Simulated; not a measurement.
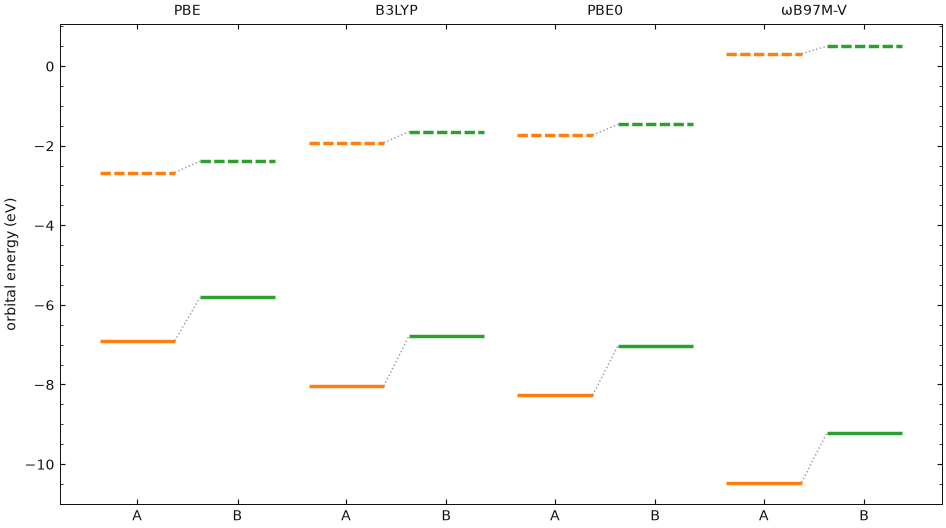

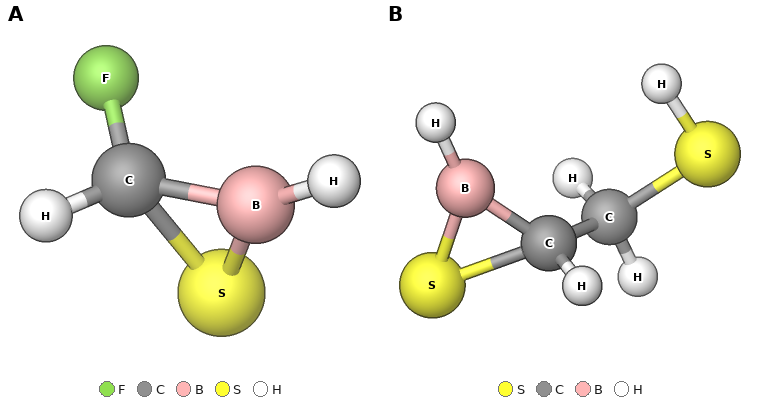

One change: A, CH₂BFS (SMILES F[C@@H]1BS1), becomes B, C₂H₅BS₂ (SMILES SC[C@H]1BS1). F on C is replaced by CH₃S (bound through C). HOMO (solid) and LUMO (dashed) computed in def2-TZVPP at PBE0-D4/def2-TZVP geometries, both minima by their frequencies, gas phase. Empty levels above zero depend strongly on the basis.

### What does the change do to HOMO and LUMO?

PBE: the HOMO rises by 1.09 eV, the LUMO rises by 0.28 eV, and the separation goes from 4.23 to 3.42 eV. B3LYP: the HOMO rises by 1.25 eV, the LUMO rises by 0.28 eV, and the separation goes from 6.11 to 5.14 eV. PBE0: the HOMO rises by 1.23 eV, the LUMO rises by 0.27 eV, and the separation goes from 6.53 to 5.57 eV. ωB97M-V: the HOMO rises by 1.24 eV, the LUMO rises by 0.19 eV, and the separation goes from 10.77 to 9.72 eV.

### Do the functionals agree on the effect?

They agree on the direction for both levels; the HOMO shift lies between 1.09 and 1.25 eV and the LUMO shift between 0.19 and 0.28 eV, while the separations themselves differ by up to 6.5 eV between functionals.

Caveats: one conformer of each flexible molecule.
